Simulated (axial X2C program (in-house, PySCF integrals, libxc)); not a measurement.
## Relativistic diatomic calculation, with input and output: FeN⁻

FeN⁻, single determinant with Ω = 2. Computed at this level: PBE0, two-component X2C with atomic mean-field Coulomb and Gaunt terms, Fe dyall-acv3z, N dyall-av3z (cores contracted) (axial X2C program (in-house, PySCF integrals, libxc)).

### The input
```
{"zs": [26, 7], "q": -1, "bas": ["dyall-acv3z", "dyall-av3z"], "levels": ["PBE0", "HF", "B3LYP"], "cc": true, "r0": 1.69, "thr": -2.0, "nmax": 90, "npts": 10, "nst": 2, "ntry": 6}
```

The line is the task of a batch: nuclear charges, charge, bases, the levels to run, a first guess of the distance and further settings. This report covers PBE0 with spin-orbit coupling. The log is that of the reference distance 1.598 Å, started from orbitals converged before.

The run was one of a batch that the task file lists, launched with:
```bash
python <driver script> task.json out
```

### Output
```
two-component X2C + atomic mean field  PBE0
basis functions 181  fitting functions 949  grid points 5074
iter        total energy     max residual
   1      -1326.799193936     5.09e-05
   2      -1326.799193972     7.13e-05
   3      -1326.799194018     3.48e-05
   4      -1326.799194034     2.08e-05
   5      -1326.799194034     1.54e-05
converged
one-electron -1957.19479664  Coulomb 633.32274128  exact exchange -15.33715293  xc functional -47.51019447  nuclear repulsion 60.26924430  atomic mean-field constant -0.34903556
```

### The points of the curve

| R (Å) | E (hartree) | dipole (D; origin at the first atom, positive when the second is positive) | highest filled (eV) | lowest empty (eV) |
| --- | --- | --- | --- | --- |
| 1.502 | −1326.792455 | −2.31 | 0.22 | 1.95 |
| 1.550 | −1326.797834 | −2.69 | 0.17 | 1.95 |
| 1.598 | −1326.799194 | −3.01 | 0.14 | 1.94 |
| 1.654 | −1326.797032 | −3.29 | 0.12 | 1.93 |
| 1.710 | −1326.792050 | −3.43 | 0.11 | 1.93 |

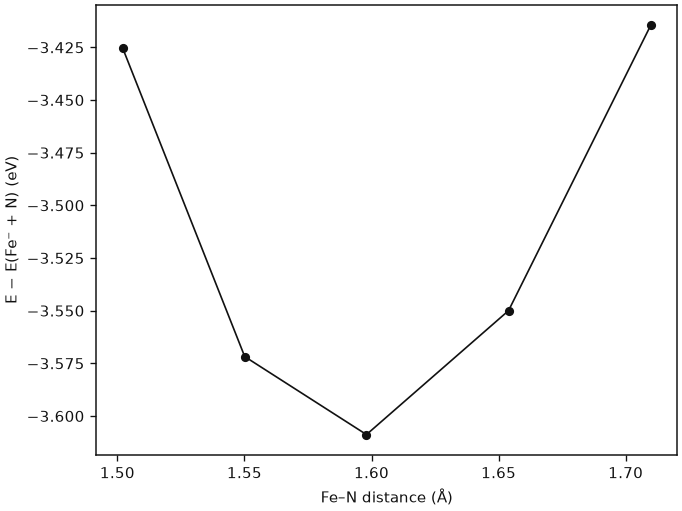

Figure 1. Energy at 5 bond lengths, for one set of occupations held fixed; the line joins the points. A polynomial of degree 3 through 5 points gives rₑ = 1.593 Å, ωₑ = 938.8 cm⁻¹ and Bₑ = 0.5930 cm⁻¹. The minimum lies 3.61 eV below Fe⁻ + N, each computed as one determinant at the same level.

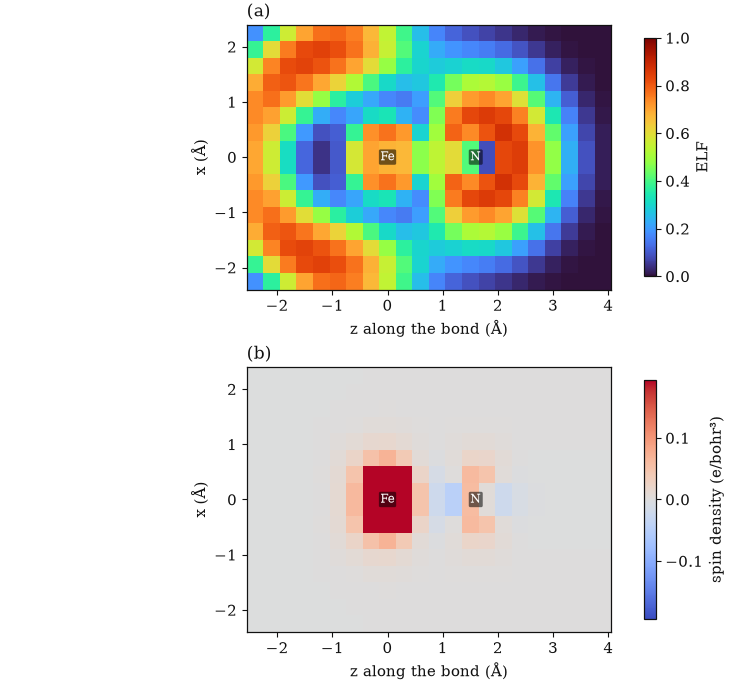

Figure 2. (a) electron localisation function; (b) spin density, in a plane that holds the axis, at 1.60 Å, on points 0.3 Å apart (one half computed, the other mirrored); the structure near the nuclei is finer than these points.

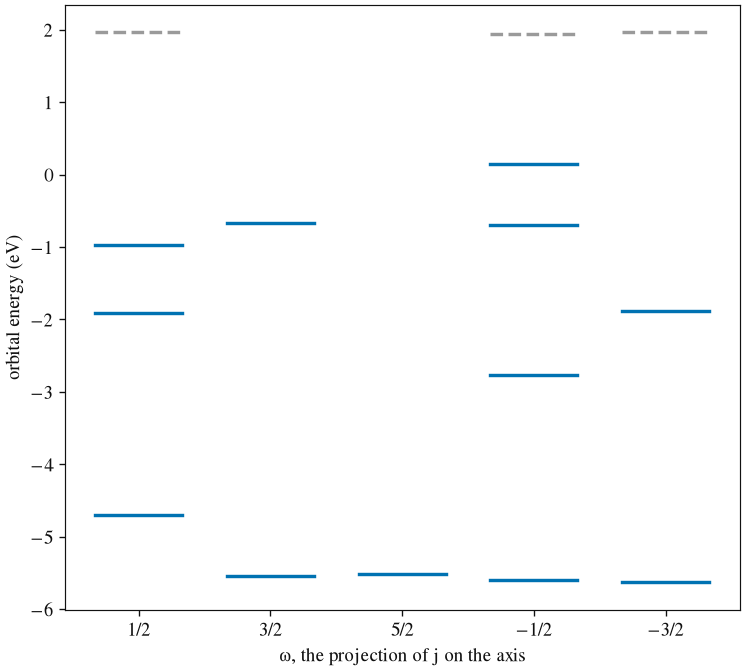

Figure 3. Orbital energies near the frontier at 1.60 Å, filled (solid) and empty (dashed). The highest filled spinor (−1/2; 57 % Fe s, 13 % Fe p) lies at 0.14 eV, the lowest empty one (−1/2; 92 % Fe p, 6 % Fe s) at 1.94 eV. A filled level above zero is held only by the finite basis .

### Results in brief

```tsv
quantity	value
outcome	converged; a filled level lies above zero
bond length rₑ	1.593 Å
ωₑ	938.8 cm⁻¹
energy at the minimum	−1326.79920 hartree
depth below the fragments	3.61 eV
hardware	1 thread of Arm Neoverse V2, 24 GiB of memory available, shared host
wall time	6.2 s
peak memory	0.89 GiB
```

### Remarks

The highest filled level (PBE0, up to 0.22 eV) lies above zero. That is common for anions, where the functional's self-interaction leaves the outer electrons unbound; only the finite basis holds them, so such levels depend on it. Limits: 5 of the 10 points asked for were kept.
